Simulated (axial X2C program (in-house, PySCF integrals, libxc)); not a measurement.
Relativistic diatomic calculation, with input and output: TeCa⁻

TeCa⁻, single determinant with M_S = 1/2 and |Λ| = 1 (not the lowest found). Computed at this level: PBE0, spin-free X2C-1e, Te dyall-acv3z, Ca dyall-acv3z (cores contracted) (axial X2C program (in-house, PySCF integrals, libxc)).

**The input**
```
{"zs": [52, 20], "q": -1, "bas": ["dyall-acv3z", "dyall-acv3z"], "levels": ["PBE0", "HF", "B97-3"], "cc": true, "r0": 2.75, "thr": -1.0, "nmax": 90, "npts": 10, "nst": 2, "ntry": 6}
```

The line is the task of a batch: nuclear charges, charge, bases, the levels to run, a first guess of the distance and further settings. This report covers PBE0 without spin-orbit coupling. The log is that of the reference distance 2.778 Å.

Hardware: 1 thread of Arm Neoverse V1, 24 GiB of memory available, shared host.

Launched within a batch (the task file carries these settings):
```bash
python <driver script> task.json out
```

**Log**
```
spin-free X2C-1e  PBE0
basis functions 261  fitting functions 1084  grid points 5804
iter        total energy     max residual
   1      -7472.339581084     7.59e+00
   2      -7473.398507497     4.50e+00
   3      -7473.798291290     8.50e-01
   4      -7473.811356423     4.32e-01
   5      -7473.834778916     5.84e-02
   6      -7473.837085701     5.32e-02
   7      -7473.837801679     4.06e-02
   8      -7473.837890257     1.18e-02
   9      -7473.837911123     8.68e-03
  10      -7473.837918122     2.92e-03
  11      -7473.837921440     2.85e-03
  12      -7473.837924157     2.19e-03
  13      -7473.837926519     1.19e-03
  14      -7473.837927604     1.90e-04
  15      -7473.837927871     1.64e-04
  16      -7473.837927930     1.85e-04
  17      -7473.837927941     6.59e-05
  18      -7473.837927943     2.97e-05
  19      -7473.837927944     1.48e-05
converged
one-electron -10663.01534657  Coulomb 3204.74312019  exact exchange -52.60688800  xc functional -161.06691268  nuclear repulsion 198.10809912
```

**The points of the curve**

```csv
R (Å),E (hartree),"dipole (D; origin at the first atom, positive when the second is positive)",highest filled (eV),lowest empty (eV)
2.611,−7473.836466,−5.65,0.59,0.21
2.695,−7473.838316,−5.55,0.57,0.19
2.778,−7473.837928,−5.44,0.55,0.17
2.875,−7473.835422,−5.34,0.53,0.14
2.973,−7473.831391,−5.31,0.50,0.12
```

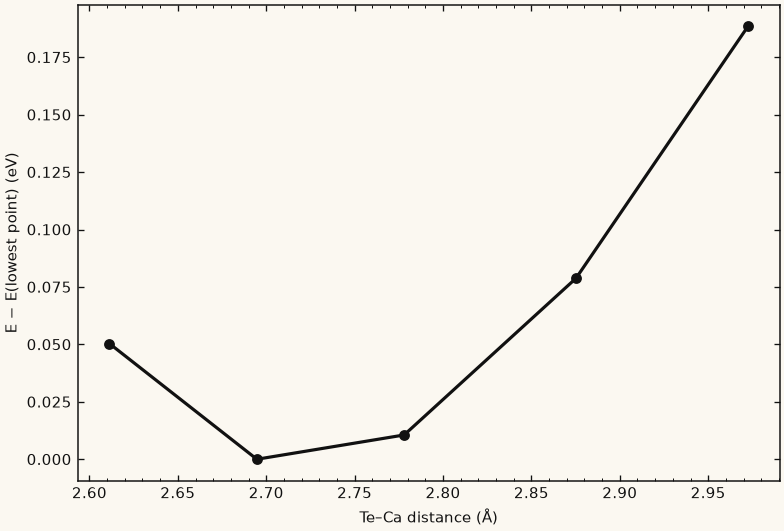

*Energy at 5 bond lengths, for one set of occupations held fixed; the line joins the points.*

A polynomial of degree 3 through 5 points gives rₑ = 2.719 Å, ωₑ = 266.7 cm⁻¹ and Bₑ = 0.07463 cm⁻¹. The minimum lies 1.00 eV below Te⁻ + Ca, each computed as one determinant at the same level.

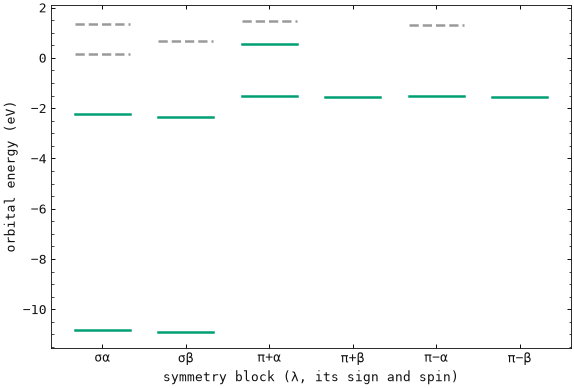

*Orbital energies near the frontier at 2.78 Å, filled (solid) and empty (dashed); a label such as π−α means λ = −1 and α spin.*

The highest filled orbital (π+α; 66 % Ca p, 31 % Ca d) lies at 0.55 eV, the lowest empty one (σα; 46 % Ca s, 30 % Ca p) at 0.17 eV. A filled level above zero is held only by the finite basis .

**Results in brief**

| quantity | value |
| --- | --- |
| outcome | converged; a filled level lies above zero |
| bond length rₑ | 2.719 Å |
| ωₑ | 266.7 cm⁻¹ |
| energy at the minimum | −7473.83841 hartree |
| depth below the fragments | 1.00 eV |
| largest ⟨S²⟩ along the curve | 0.81 |
| wall time | 14 s |
| peak memory | 0.7 GiB |

**Notes**

The highest filled level (PBE0, up to 0.59 eV) lies above zero. That is common for anions, where the functional's self-interaction leaves the outer electrons unbound; only the finite basis holds them, so such levels depend on it. Limits: 5 of the 10 points asked for were kept; at every distance an empty level lies below a filled one, since the occupations are held fixed.
